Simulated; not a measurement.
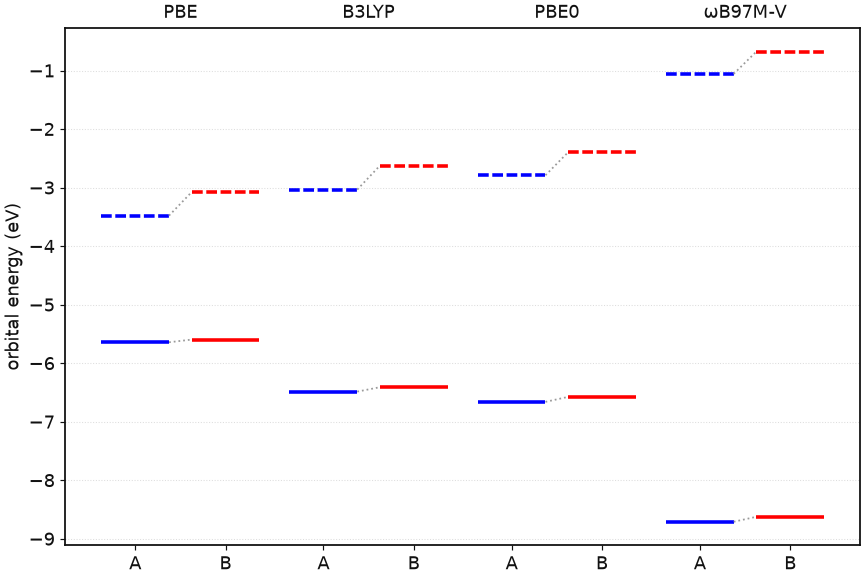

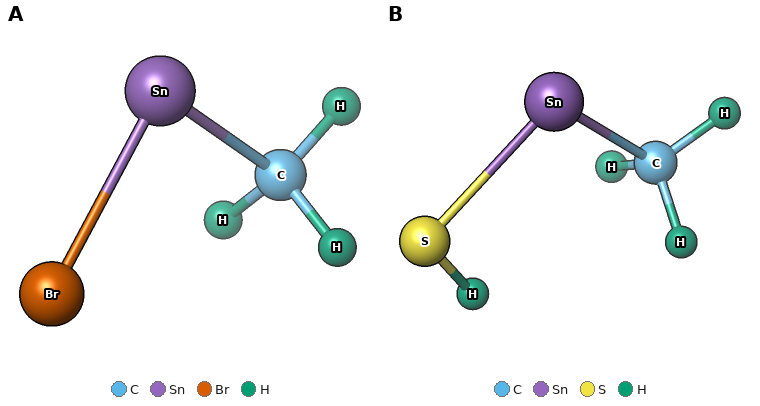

One change: A, CH₃BrSn (SMILES [CH3][Sn][Br]), becomes B, CH₄SSn (SMILES [CH3][Sn][SH]). Br on Sn is replaced by SH. HOMO (solid) and LUMO (dashed) computed in def2-TZVPP at PBE0-D4/def2-TZVP geometries, both minima by their frequencies, gas phase.

Q: What does the change do to HOMO and LUMO?

A: PBE: the HOMO rises by 0.05 eV, the LUMO rises by 0.40 eV, and the separation goes from 2.16 to 2.52 eV. B3LYP: the HOMO rises by 0.08 eV, the LUMO rises by 0.41 eV, and the separation goes from 3.45 to 3.78 eV. PBE0: the HOMO rises by 0.08 eV, the LUMO rises by 0.39 eV, and the separation goes from 3.87 to 4.18 eV. ωB97M-V: the HOMO rises by 0.08 eV, the LUMO rises by 0.38 eV, and the separation goes from 7.65 to 7.95 eV.

Q: Do the functionals agree on the effect?

A: They agree on the direction for both levels; the HOMO shift lies between 0.05 and 0.08 eV and the LUMO shift between 0.38 and 0.41 eV, while the separations themselves differ by up to 5.5 eV between functionals.

Known limits of this run: core potentials past krypton; spin-orbit coupling is left out, and with Sn it can shift these values.
